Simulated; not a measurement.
**Br$_{4}$Zr (SMILES [Br][Zr]([Br])([Br])[Br]): density, localisation and related maps**

The calculation's input:

```
crystal:
  periodic: [false, false, false]
  atoms:
    - {symbol: Br, position_ang: [-1.209095, -0.424858, 2.096244]}
    - {symbol: Zr, position_ang: [0.010025, -0.014730, -0.008245]}
    - {symbol: Br, position_ang: [2.276746, -0.973325, 0.153965]}
    - {symbol: Br, position_ang: [-1.198191, -1.075104, -1.878942]}
    - {symbol: Br, position_ang: [0.170414, 2.414416, -0.404523]}
basis:
  gaussian: {orbitals: def2-TZVPP}
hamiltonian: {xc: pbe0, dispersion: d4}
output: {orbitals: {seedname: orbitals}}
```

Launched as:

```sh
dft run in.yaml --threads 2 --pin off --events-out ev --progress --plain --max-ram 22528MiB --backend cpu
```

Geometry: PBE0-D4/def2-TZVP; core potentials replace the inner electrons of Zr.

Level of theory: RKS PBE0-D4/def2-TZVPP.

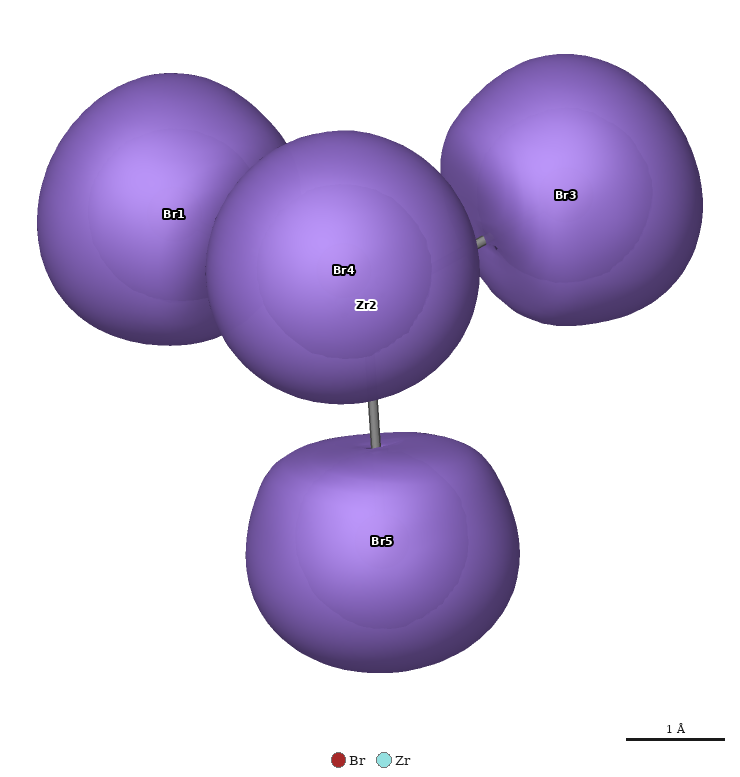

Figure 1. Isosurface of the electron localisation function at 0.75 (purple), seen at an oblique angle. Core shells and regions of very low density are left out.

What do the ELF domains correspond to?

Answer. At this value the surface marks out four regions wrapped around Br (the valence shell of each).


Zr–Br (2.47 Å): the ELF peaks at about 0.80 in the valence shell of Br, 1.0 Å from its nucleus, and is about 0.45 at the midpoint.

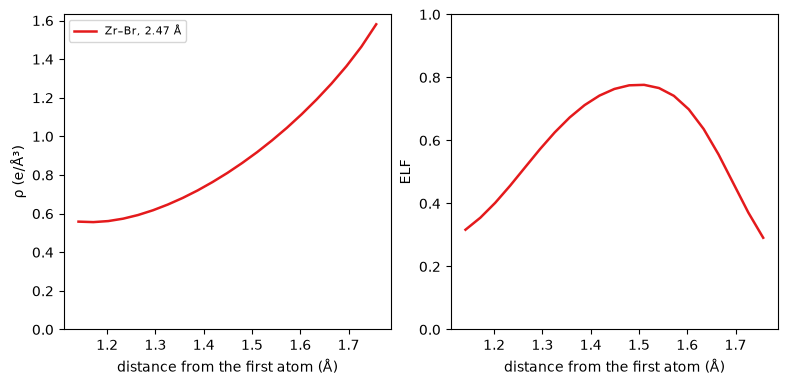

Figure 2. Electron density and electron localisation function along straight lines between neighbouring atoms. The curves leave out the atomic cores.

What can be read from the curves?

Answer. Zr–Br (2.47 Å): ρ is about 0.57 e/Å³ halfway; the ELF peaks at about 0.80 in the valence shell of Br, 1.0 Å from its nucleus, and is about 0.45 at the midpoint.

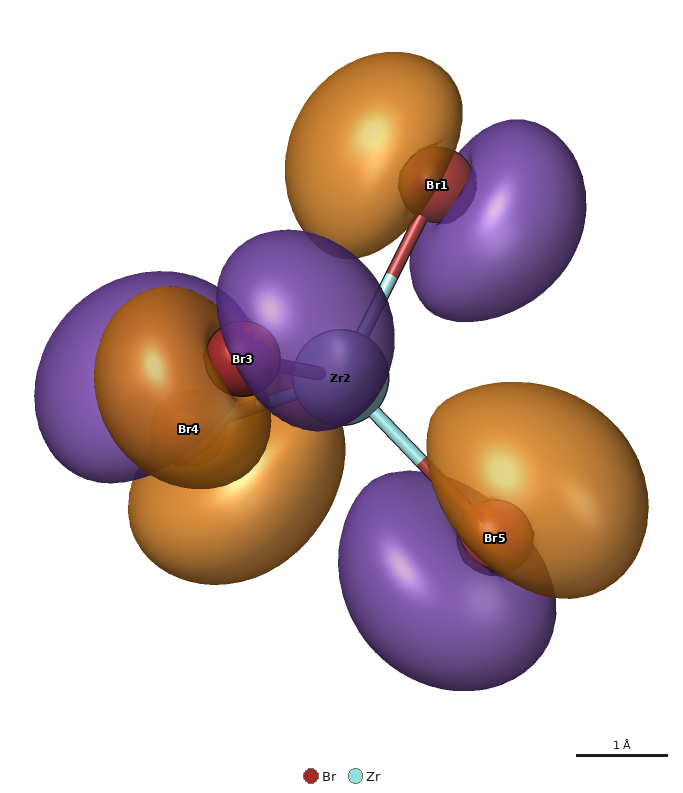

Figure 3. The HOMO at ±0.06 Å⁻³ᐟ² (orange and purple are the two phases), seen at a tilt.

Describe this orbital and give its energy.

Answer. Its weight (Hirshfeld) is mainly on Br4 (about 30 %), Br5 (about 30 %), Br3 (about 15 %) and Br1 (about 15 %); largely a combination of lone pairs on Br4, Br5, Br3 and Br1. It is one of a degenerate set, so its orientation is arbitrary. Its energy is −8.90 eV.

Run time: a run of the PBE0-D4/def2-TZVPP single point behind this (5 atoms in its input) took 20 s of wall time on 2 threads of AMD EPYC 7R13. The host was shared with other jobs. The program was a development build.
